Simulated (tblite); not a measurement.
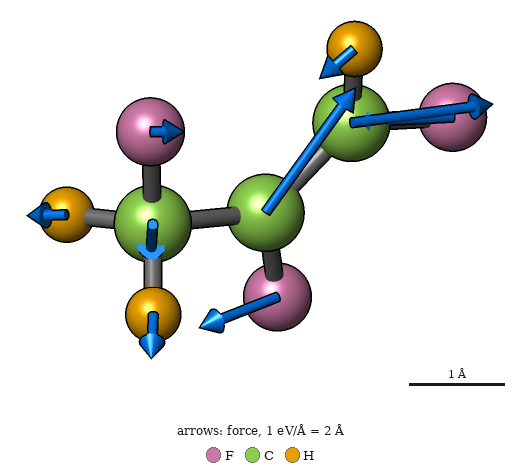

Starting geometry of C3H3F3 with the computed forces as blue arrows. A ball-and-stick model, seen from a free direction.

The calculation used GFN2-xTB geometry optimisation, gas phase (tblite). 

Question: What follows when this structure is relaxed?

Answer: It isn't relaxed: the largest force vector, on a C atom, is 0.85 eV/Å. The final displacements follow the starting forces only in part (cosine between the two patterns 0.60). Over 22 geometry steps the energy falls by 5.26 kJ/mol. The largest move after the best rigid fit is that of an F atom, 0.085 Å. By element the largest moves are F 0.085 Å, H 0.037 Å, C 0.032 Å. Some distances before and after: C–F 1.358 → 1.334 Å, C–H 1.091 → 1.097 Å. Among the angles between lasting bonds that change: F–C–C 117.8° → 112.3°, C–C–H 127.4° → 123.0°, C–C–F 118.9° → 122.4°.

Cost: the GFN2-xTB geometry optimisation behind this (9 atoms in its input) took 0.13 s of wall time on one thread of Arm Neoverse N1, with a peak memory of 0.18 GiB. The host was shared, so the time is rough.
